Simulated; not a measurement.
Molecular dynamics, with input and output: WH₄OF₄ (part 1 of 5)

The run: molecular dynamics of WH₄OF₄. Method and program: RKS revPBE/def2-SVP.

It belongs to a series of runs on one base structure; here: dynamics from the highest image of the converged band.

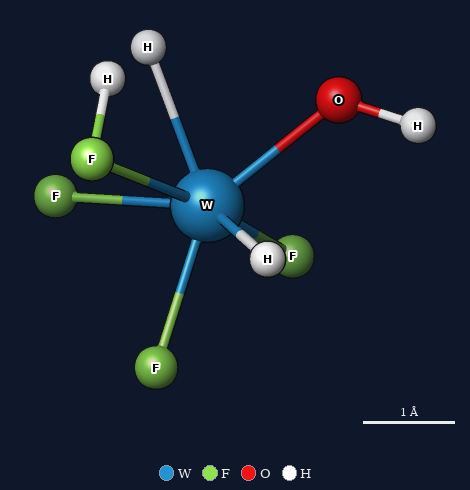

**Figure 1.** The starting structure (ball-and-stick view, seen at a tilt). Sticks mark near contacts.

Key numbers:

- outcome: finished
- mean temperature over the second half: 171 K
- trajectory: 200 steps, 100 fs
- ensemble: nve
- temperature in the input: 100.0 K
- time step: 0.5 fs
- potential energy (last step): −14796.1834 eV
- mean-field energy (last step): −14796.1834 eV
- largest force (length of the vector) (last step): 0.940 eV/Å
- hardware: 4 threads of Arm Neoverse V1, 24 GiB of memory available, shared host
- wall time: 5.8 min (CPU time 22 min)
- peak memory: 0.17 GiB

Remarks:

So short a trajectory is not equilibrated.

Input file:
```yaml
crystal:
  periodic: [false, false, false]
  atoms:
    - { symbol: W, position_ang: [0.19562, 0.216773, -0.054075] }
    - { symbol: F, position_ang: [0.103158, 0.373541, 2.141535] }
    - { symbol: O, position_ang: [1.94187, -0.51492, -0.242447] }
    - { symbol: H, position_ang: [2.133843, -1.435617, -0.508142] }
    - { symbol: F, position_ang: [-0.570569, 1.970725, 0.084677] }
    - { symbol: F, position_ang: [-1.644762, -0.237572, -0.052522] }
    - { symbol: H, position_ang: [0.063031, -1.326622, 0.651474] }
    - { symbol: F, position_ang: [0.091493, 0.156485, -1.916684] }
    - { symbol: H, position_ang: [1.421374, 1.340453, 0.822462] }
    - { symbol: H, position_ang: [0.936442, 1.035453, 1.671223] }
basis:
  gaussian: { orbitals: def2-SVP }
hamiltonian:
  xc: revpbe
md:
  timestep: 0.5
  n_steps: 200
  ensemble: nve
  temperature: 100.0
  initial_velocities: maxwell_boltzmann
  seed: 5929
```

Launched with:
```bash
dft run input.yaml --threads 4 --pin off --max-ram 5120MiB --backend cpu --events-out ev --progress --plain --runs-dir out
```

Output:
```
Engine: dft, aarch64-unknown-linux-gnu
Functional definition: revPBE
  parameter kappa = 1.245
  parameter beta = 0.06672455060314922
  exchange = pbe_x(kappa = kappa, mu = beta*pi^2/3)
  correlation = pbe_c(beta = beta)
1274 factors; their error is unknown
mean field evaluation 1: about -14783.0977 eV, gradient 8.5e1 eV
mean field evaluation 2: about -14563.0741 eV, gradient 3.0e2 eV
mean field evaluation 4: about -14793.6079 eV, gradient 3.7e1 eV
mean field evaluation 8: about -14796.1504 eV, gradient 1.2e0 eV
mean field evaluation 16: about -14796.0758 eV, gradient 2.3e-2 eV
mean field -14796.07584206 eV, -543.7457580554 hartree, gradient 1.7e-5 eV, S^2 0.000000; 0 other end points of the search recorded, 0 dependent functions left out
the calculation of the forces begins
reference -14796.07593404 eV, -543.7457614355 hartree; 31, 31 occupied and 91, 91 virtual orbitals, 1274 factors
md step     0: t =     0.00 fs  T =   100.0 K  F+E_penalty+E_count = -14796.07584206 eV  E_kin = 0.103408 eV  conserved = -14795.97243406 eV  (36 SCF iters)
these checks for a lower state are left out or cut short: starts, cluster_reference, orbital_swaps, neighbouring_geometries, increment
1274 factors; their error is unknown
mean field evaluation 32: about -14796.0751 eV, gradient 1.2e-5 eV
mean field -14796.07510377 eV, -543.7457309235 hartree, gradient 1.2e-5 eV, S^2 0.000000; 0 other end points of the search recorded, 0 dependent functions left out
the calculation of the forces begins
reference -14796.07519578 eV, -543.7457343050 hartree; 31, 31 occupied and 91, 91 virtual orbitals, 1274 factors
md step     1: t =     0.50 fs  T =    99.3 K  F+E_penalty+E_count = -14796.07510377 eV  E_kin = 0.102695 eV  conserved = -14795.97240878 eV  (35 SCF iters)
[... from here on the SCF iterations and repeated set-up lines of each step are left out, up to the last step ...]
md step     2: t =     1.00 fs  T =    97.0 K  F+E_penalty+E_count = -14796.07265721 eV  E_kin = 0.100308 eV  conserved = -14795.97234878 eV  (35 SCF iters)
md step     3: t =     1.50 fs  T =    93.9 K  F+E_penalty+E_count = -14796.06942501 eV  E_kin = 0.097145 eV  conserved = -14795.97227973 eV  (35 SCF iters)
md step     4: t =     2.00 fs  T =    91.1 K  F+E_penalty+E_count = -14796.06646678 eV  E_kin = 0.094233 eV  conserved = -14795.97223365 eV  (36 SCF iters)
md step     5: t =     2.50 fs  T =    89.2 K  F+E_penalty+E_count = -14796.06448068 eV  E_kin = 0.092248 eV  conserved = -14795.97223268 eV  (35 SCF iters)
md step     6: t =     3.00 fs  T =    88.2 K  F+E_penalty+E_count = -14796.06348091 eV  E_kin = 0.091208 eV  conserved = -14795.97227260 eV  (35 SCF iters)
md step     7: t =     3.50 fs  T =    87.5 K  F+E_penalty+E_count = -14796.06285691 eV  E_kin = 0.090529 eV  conserved = -14795.97232762 eV  (36 SCF iters)
md step     8: t =     4.00 fs  T =    86.4 K  F+E_penalty+E_count = -14796.06176150 eV  E_kin = 0.089394 eV  conserved = -14795.97236766 eV  (36 SCF iters)
md step     9: t =     4.50 fs  T =    84.3 K  F+E_penalty+E_count = -14796.05957821 eV  E_kin = 0.087204 eV  conserved = -14795.97237381 eV  (36 SCF iters)
md step    10: t =     5.00 fs  T =    81.1 K  F+E_penalty+E_count = -14796.05621200 eV  E_kin = 0.083865 eV  conserved = -14795.97234733 eV  (36 SCF iters)
md step    11: t =     5.50 fs  T =    77.2 K  F+E_penalty+E_count = -14796.05208339 eV  E_kin = 0.079779 eV  conserved = -14795.97230394 eV  (36 SCF iters)
md step    12: t =     6.00 fs  T =    73.1 K  F+E_penalty+E_count = -14796.04789061 eV  E_kin = 0.075626 eV  conserved = -14795.97226429 eV  (36 SCF iters)
md step    13: t =     6.50 fs  T =    69.7 K  F+E_penalty+E_count = -14796.04428657 eV  E_kin = 0.072042 eV  conserved = -14795.97224485 eV  (36 SCF iters)
md step    14: t =     7.00 fs  T =    67.1 K  F+E_penalty+E_count = -14796.04161523 eV  E_kin = 0.069363 eV  conserved = -14795.97225245 eV  (35 SCF iters)
md step    15: t =     7.50 fs  T =    65.3 K  F+E_penalty+E_count = -14796.03979856 eV  E_kin = 0.067516 eV  conserved = -14795.97228258 eV  (34 SCF iters)
md step    16: t =     8.00 fs  T =    63.9 K  F+E_penalty+E_count = -14796.03840426 eV  E_kin = 0.066083 eV  conserved = -14795.97232103 eV  (35 SCF iters)
md step    17: t =     8.50 fs  T =    62.4 K  F+E_penalty+E_count = -14796.03686903 eV  E_kin = 0.064521 eV  conserved = -14795.97234834 eV  (35 SCF iters)
md step    18: t =     9.00 fs  T =    60.4 K  F+E_penalty+E_count = -14796.03480200 eV  E_kin = 0.062454 eV  conserved = -14795.97234768 eV  (35 SCF iters)
md step    19: t =     9.50 fs  T =    58.0 K  F+E_penalty+E_count = -14796.03224418 eV  E_kin = 0.059931 eV  conserved = -14795.97231363 eV  (35 SCF iters)
md step    20: t =    10.00 fs  T =    55.6 K  F+E_penalty+E_count = -14796.02974397 eV  E_kin = 0.057485 eV  conserved = -14795.97225897 eV  (38 SCF iters)
md step    21: t =    10.50 fs  T =    54.1 K  F+E_penalty+E_count = -14796.02815582 eV  E_kin = 0.055944 eV  conserved = -14795.97221142 eV  (35 SCF iters)
md step    22: t =    11.00 fs  T =    54.2 K  F+E_penalty+E_count = -14796.02821220 eV  E_kin = 0.056012 eV  conserved = -14795.97220010 eV  (35 SCF iters)
md step    23: t =    11.50 fs  T =    55.9 K  F+E_penalty+E_count = -14796.03008170 eV  E_kin = 0.057845 eV  conserved = -14795.97223689 eV  (34 SCF iters)
md step    24: t =    12.00 fs  T =    58.9 K  F+E_penalty+E_count = -14796.03319031 eV  E_kin = 0.060883 eV  conserved = -14795.97230745 eV  (34 SCF iters)
md step    25: t =    12.50 fs  T =    62.0 K  F+E_penalty+E_count = -14796.03644426 eV  E_kin = 0.064066 eV  conserved = -14795.97237804 eV  (36 SCF iters)
md step    26: t =    13.00 fs  T =    64.1 K  F+E_penalty+E_count = -14796.03874268 eV  E_kin = 0.066327 eV  conserved = -14795.97241564 eV  (37 SCF iters)
md step    27: t =    13.50 fs  T =    64.9 K  F+E_penalty+E_count = -14796.03948659 eV  E_kin = 0.067082 eV  conserved = -14795.97240493 eV  (36 SCF iters)
md step    28: t =    14.00 fs  T =    64.3 K  F+E_penalty+E_count = -14796.03882360 eV  E_kin = 0.066470 eV  conserved = -14795.97235323 eV  (36 SCF iters)
md step    29: t =    14.50 fs  T =    63.1 K  F+E_penalty+E_count = -14796.03754522 eV  E_kin = 0.065261 eV  conserved = -14795.97228400 eV  (36 SCF iters)
md step    30: t =    15.00 fs  T =    62.4 K  F+E_penalty+E_count = -14796.03673070 eV  E_kin = 0.064506 eV  conserved = -14795.97222460 eV  (36 SCF iters)
md step    31: t =    15.50 fs  T =    63.0 K  F+E_penalty+E_count = -14796.03731462 eV  E_kin = 0.065118 eV  conserved = -14795.97219638 eV  (36 SCF iters)
md step    32: t =    16.00 fs  T =    65.3 K  F+E_penalty+E_count = -14796.03973912 eV  E_kin = 0.067529 eV  conserved = -14795.97220996 eV  (34 SCF iters)
md step    33: t =    16.50 fs  T =    69.2 K  F+E_penalty+E_count = -14796.04378940 eV  E_kin = 0.071528 eV  conserved = -14795.97226166 eV  (35 SCF iters)
md step    34: t =    17.00 fs  T =    73.8 K  F+E_penalty+E_count = -14796.04865569 eV  E_kin = 0.076321 eV  conserved = -14795.97233441 eV  (35 SCF iters)
md step    35: t =    17.50 fs  T =    78.1 K  F+E_penalty+E_count = -14796.05320436 eV  E_kin = 0.080802 eV  conserved = -14795.97240283 eV  (35 SCF iters)
md step    36: t =    18.00 fs  T =    81.2 K  F+E_penalty+E_count = -14796.05638073 eV  E_kin = 0.083940 eV  conserved = -14795.97244098 eV  (35 SCF iters)
md step    37: t =    18.50 fs  T =    82.4 K  F+E_penalty+E_count = -14796.05761189 eV  E_kin = 0.085179 eV  conserved = -14795.97243335 eV  (36 SCF iters)
md step    38: t =    19.00 fs  T =    81.9 K  F+E_penalty+E_count = -14796.05704085 eV  E_kin = 0.084657 eV  conserved = -14795.97238350 eV  (36 SCF iters)
md step    39: t =    19.50 fs  T =    80.4 K  F+E_penalty+E_count = -14796.05546305 eV  E_kin = 0.083149 eV  conserved = -14795.97231441 eV  (36 SCF iters)
md step    40: t =    20.00 fs  T =    79.0 K  F+E_penalty+E_count = -14796.05396742 eV  E_kin = 0.081710 eV  conserved = -14795.97225726 eV  (36 SCF iters)
md step    41: t =    20.50 fs  T =    78.5 K  F+E_penalty+E_count = -14796.05345562 eV  E_kin = 0.081221 eV  conserved = -14795.97223425 eV  (36 SCF iters)
md step    42: t =    21.00 fs  T =    79.3 K  F+E_penalty+E_count = -14796.05429758 eV  E_kin = 0.082050 eV  conserved = -14795.97224797 eV  (36 SCF iters)
md step    43: t =    21.50 fs  T =    81.2 K  F+E_penalty+E_count = -14796.05629021 eV  E_kin = 0.084007 eV  conserved = -14795.97228279 eV  (36 SCF iters)
md step    44: t =    22.00 fs  T =    83.7 K  F+E_penalty+E_count = -14796.05889136 eV  E_kin = 0.086574 eV  conserved = -14795.97231755 eV  (36 SCF iters)
md step    45: t =    22.50 fs  T =    86.3 K  F+E_penalty+E_count = -14796.06154753 eV  E_kin = 0.089211 eV  conserved = -14795.97233667 eV  (36 SCF iters)
md step    46: t =    23.00 fs  T =    88.6 K  F+E_penalty+E_count = -14796.06393816 eV  E_kin = 0.091602 eV  conserved = -14795.97233644 eV  (36 SCF iters)
md step    47: t =    23.50 fs  T =    90.6 K  F+E_penalty+E_count = -14796.06604863 eV  E_kin = 0.093727 eV  conserved = -14795.97232168 eV  (36 SCF iters)
md step    48: t =    24.00 fs  T =    92.6 K  F+E_penalty+E_count = -14796.06809529 eV  E_kin = 0.095793 eV  conserved = -14795.97230263 eV  (36 SCF iters)
md step    49: t =    24.50 fs  T =    94.8 K  F+E_penalty+E_count = -14796.07036380 eV  E_kin = 0.098073 eV  conserved = -14795.97229060 eV  (36 SCF iters)
md step    50: t =    25.00 fs  T =    97.4 K  F+E_penalty+E_count = -14796.07303530 eV  E_kin = 0.100743 eV  conserved = -14795.97229233 eV  (36 SCF iters)
md step    51: t =    25.50 fs  T =   100.3 K  F+E_penalty+E_count = -14796.07607332 eV  E_kin = 0.103764 eV  conserved = -14795.97230890 eV  (36 SCF iters)
md step    52: t =    26.00 fs  T =   103.4 K  F+E_penalty+E_count = -14796.07921484 eV  E_kin = 0.106882 eV  conserved = -14795.97233286 eV  (36 SCF iters)
md step    53: t =    26.50 fs  T =   106.1 K  F+E_penalty+E_count = -14796.08208925 eV  E_kin = 0.109738 eV  conserved = -14795.97235122 eV  (36 SCF iters)
md step    54: t =    27.00 fs  T =   108.4 K  F+E_penalty+E_count = -14796.08442536 eV  E_kin = 0.112075 eV  conserved = -14795.97235045 eV  (36 SCF iters)
md step    55: t =    27.50 fs  T =   110.2 K  F+E_penalty+E_count = -14796.08625392 eV  E_kin = 0.113928 eV  conserved = -14795.97232582 eV  (36 SCF iters)
md step    56: t =    28.00 fs  T =   111.9 K  F+E_penalty+E_count = -14796.08797086 eV  E_kin = 0.115683 eV  conserved = -14795.97228764 eV  (36 SCF iters)
md step    57: t =    28.50 fs  T =   114.0 K  F+E_penalty+E_count = -14796.09016903 eV  E_kin = 0.117909 eV  conserved = -14795.97225983 eV  (36 SCF iters)
md step    58: t =    29.00 fs  T =   117.0 K  F+E_penalty+E_count = -14796.09327461 eV  E_kin = 0.121008 eV  conserved = -14795.97226616 eV  (35 SCF iters)
md step    59: t =    29.50 fs  T =   120.8 K  F+E_penalty+E_count = -14796.09719026 eV  E_kin = 0.124877 eV  conserved = -14795.97231336 eV  (35 SCF iters)
md step    60: t =    30.00 fs  T =   124.6 K  F+E_penalty+E_count = -14796.10120241 eV  E_kin = 0.128820 eV  conserved = -14795.97238203 eV  (35 SCF iters)
md step    61: t =    30.50 fs  T =   127.5 K  F+E_penalty+E_count = -14796.10427738 eV  E_kin = 0.131841 eV  conserved = -14795.97243591 eV  (35 SCF iters)
md step    62: t =    31.00 fs  T =   128.8 K  F+E_penalty+E_count = -14796.10561006 eV  E_kin = 0.133167 eV  conserved = -14795.97244320 eV  (35 SCF iters)
md step    63: t =    31.50 fs  T =   128.3 K  F+E_penalty+E_count = -14796.10510569 eV  E_kin = 0.132710 eV  conserved = -14795.97239533 eV  (36 SCF iters)
md step    64: t =    32.00 fs  T =   126.9 K  F+E_penalty+E_count = -14796.10350777 eV  E_kin = 0.131195 eV  conserved = -14795.97231281 eV  (36 SCF iters)
md step    65: t =    32.50 fs  T =   125.6 K  F+E_penalty+E_count = -14796.10209249 eV  E_kin = 0.129860 eV  conserved = -14795.97223280 eV  (36 SCF iters)
md step    66: t =    33.00 fs  T =   125.6 K  F+E_penalty+E_count = -14796.10209892 eV  E_kin = 0.129909 eV  conserved = -14795.97218986 eV  (36 SCF iters)
md step    67: t =    33.50 fs  T =   127.6 K  F+E_penalty+E_count = -14796.10418876 eV  E_kin = 0.131987 eV  conserved = -14795.97220185 eV  (36 SCF iters)
md step    68: t =    34.00 fs  T =   131.4 K  F+E_penalty+E_count = -14796.10817762 eV  E_kin = 0.135917 eV  conserved = -14795.97226106 eV  (36 SCF iters)
md step    69: t =    34.50 fs  T =   136.2 K  F+E_penalty+E_count = -14796.11313779 eV  E_kin = 0.140795 eV  conserved = -14795.97234320 eV  (36 SCF iters)
md step    70: t =    35.00 fs  T =   140.6 K  F+E_penalty+E_count = -14796.11777789 eV  E_kin = 0.145361 eV  conserved = -14795.97241688 eV  (36 SCF iters)
md step    71: t =    35.50 fs  T =   143.6 K  F+E_penalty+E_count = -14796.12093651 eV  E_kin = 0.148482 eV  conserved = -14795.97245473 eV  (36 SCF iters)
md step    72: t =    36.00 fs  T =   144.6 K  F+E_penalty+E_count = -14796.12201808 eV  E_kin = 0.149577 eV  conserved = -14795.97244105 eV  (36 SCF iters)
md step    73: t =    36.50 fs  T =   144.0 K  F+E_penalty+E_count = -14796.12124053 eV  E_kin = 0.148863 eV  conserved = -14795.97237761 eV  (36 SCF iters)
md step    74: t =    37.00 fs  T =   142.5 K  F+E_penalty+E_count = -14796.11960129 eV  E_kin = 0.147315 eV  conserved = -14795.97228627 eV  (36 SCF iters)
md step    75: t =    37.50 fs  T =   141.5 K  F+E_penalty+E_count = -14796.11852765 eV  E_kin = 0.146324 eV  conserved = -14795.97220391 eV  (36 SCF iters)
md step    76: t =    38.00 fs  T =   142.3 K  F+E_penalty+E_count = -14796.11929835 eV  E_kin = 0.147130 eV  conserved = -14795.97216797 eV  (36 SCF iters)
md step    77: t =    38.50 fs  T =   145.3 K  F+E_penalty+E_count = -14796.12246634 eV  E_kin = 0.150269 eV  conserved = -14795.97219758 eV  (35 SCF iters)
md step    78: t =    39.00 fs  T =   150.2 K  F+E_penalty+E_count = -14796.12757072 eV  E_kin = 0.155289 eV  conserved = -14795.97228139 eV  (36 SCF iters)
md step    79: t =    39.50 fs  T =   155.6 K  F+E_penalty+E_count = -14796.13330819 eV  E_kin = 0.160924 eV  conserved = -14795.97238378 eV  (36 SCF iters)
md step    80: t =    40.00 fs  T =   160.2 K  F+E_penalty+E_count = -14796.13808490 eV  E_kin = 0.165622 eV  conserved = -14795.97246244 eV  (36 SCF iters)
md step    81: t =    40.50 fs  T =   162.7 K  F+E_penalty+E_count = -14796.14068147 eV  E_kin = 0.168196 eV  conserved = -14795.97248592 eV  (36 SCF iters)
md step    82: t =    41.00 fs  T =   162.8 K  F+E_penalty+E_count = -14796.14074506 eV  E_kin = 0.168300 eV  conserved = -14795.97244528 eV  (36 SCF iters)
md step    83: t =    41.50 fs  T =   161.1 K  F+E_penalty+E_count = -14796.13892906 eV  E_kin = 0.166573 eV  conserved = -14795.97235595 eV  (36 SCF iters)
md step    84: t =    42.00 fs  T =   159.0 K  F+E_penalty+E_count = -14796.13664639 eV  E_kin = 0.164394 eV  conserved = -14795.97225262 eV  (37 SCF iters)
md step    85: t =    42.50 fs  T =   158.0 K  F+E_penalty+E_count = -14796.13551786 eV  E_kin = 0.163340 eV  conserved = -14795.97217835 eV  (34 SCF iters)
md step    86: t =    43.00 fs  T =   159.1 K  F+E_penalty+E_count = -14796.13670028 eV  E_kin = 0.164533 eV  conserved = -14795.97216712 eV  (35 SCF iters)
md step    87: t =    43.50 fs  T =   162.6 K  F+E_penalty+E_count = -14796.14036347 eV  E_kin = 0.168137 eV  conserved = -14795.97222682 eV  (35 SCF iters)
md step    88: t =    44.00 fs  T =   167.5 K  F+E_penalty+E_count = -14796.14557389 eV  E_kin = 0.173241 eV  conserved = -14795.97233309 eV  (36 SCF iters)
md step    89: t =    44.50 fs  T =   172.4 K  F+E_penalty+E_count = -14796.15067903 eV  E_kin = 0.178240 eV  conserved = -14795.97243879 eV  (36 SCF iters)
md step    90: t =    45.00 fs  T =   175.6 K  F+E_penalty+E_count = -14796.15403958 eV  E_kin = 0.181544 eV  conserved = -14795.97249598 eV  (36 SCF iters)
md step    91: t =    45.50 fs  T =   176.3 K  F+E_penalty+E_count = -14796.15476755 eV  E_kin = 0.182288 eV  conserved = -14795.97247936 eV  (36 SCF iters)
md step    92: t =    46.00 fs  T =   174.8 K  F+E_penalty+E_count = -14796.15311648 eV  E_kin = 0.180718 eV  conserved = -14795.97239845 eV  (36 SCF iters)
md step    93: t =    46.50 fs  T =   172.2 K  F+E_penalty+E_count = -14796.15033640 eV  E_kin = 0.178044 eV  conserved = -14795.97229239 eV  (36 SCF iters)
md step    94: t =    47.00 fs  T =   170.1 K  F+E_penalty+E_count = -14796.14806731 eV  E_kin = 0.175856 eV  conserved = -14795.97221109 eV  (35 SCF iters)
md step    95: t =    47.50 fs  T =   169.6 K  F+E_penalty+E_count = -14796.14757148 eV  E_kin = 0.175382 eV  conserved = -14795.97218974 eV  (35 SCF iters)
md step    96: t =    48.00 fs  T =   171.1 K  F+E_penalty+E_count = -14796.14918737 eV  E_kin = 0.176954 eV  conserved = -14795.97223301 eV  (36 SCF iters)
md step    97: t =    48.50 fs  T =   174.0 K  F+E_penalty+E_count = -14796.15224871 eV  E_kin = 0.179931 eV  conserved = -14795.97231734 eV  (35 SCF iters)
md step    98: t =    49.00 fs  T =   177.0 K  F+E_penalty+E_count = -14796.15544460 eV  E_kin = 0.183039 eV  conserved = -14795.97240594 eV  (36 SCF iters)
md step    99: t =    49.50 fs  T =   178.8 K  F+E_penalty+E_count = -14796.15739386 eV  E_kin = 0.184928 eV  conserved = -14795.97246545 eV  (36 SCF iters)
md step   100: t =    50.00 fs  T =   178.6 K  F+E_penalty+E_count = -14796.15717941 eV  E_kin = 0.184705 eV  conserved = -14795.97247434 eV  (36 SCF iters)
md step   101: t =    50.50 fs  T =   176.3 K  F+E_penalty+E_count = -14796.15469141 eV  E_kin = 0.182264 eV  conserved = -14795.97242697 eV  (36 SCF iters)
md step   102: t =    51.00 fs  T =   172.5 K  F+E_penalty+E_count = -14796.15071206 eV  E_kin = 0.178376 eV  conserved = -14795.97233576 eV  (36 SCF iters)
md step   103: t =    51.50 fs  T =   168.7 K  F+E_penalty+E_count = -14796.14670176 eV  E_kin = 0.174469 eV  conserved = -14795.97223312 eV  (36 SCF iters)
md step   104: t =    52.00 fs  T =   166.4 K  F+E_penalty+E_count = -14796.14427474 eV  E_kin = 0.172110 eV  conserved = -14795.97216473 eV  (36 SCF iters)
md step   105: t =    52.50 fs  T =   166.6 K  F+E_penalty+E_count = -14796.14448834 eV  E_kin = 0.172320 eV  conserved = -14795.97216881 eV  (38 SCF iters)
md step   106: t =    53.00 fs  T =   169.3 K  F+E_penalty+E_count = -14796.14726891 eV  E_kin = 0.175019 eV  conserved = -14795.97225029 eV  (36 SCF iters)
md step   107: t =    53.50 fs  T =   173.1 K  F+E_penalty+E_count = -14796.15135408 eV  E_kin = 0.178983 eV  conserved = -14795.97237088 eV  (36 SCF iters)
md step   108: t =    54.00 fs  T =   176.4 K  F+E_penalty+E_count = -14796.15488609 eV  E_kin = 0.182418 eV  conserved = -14795.97246803 eV  (35 SCF iters)
```
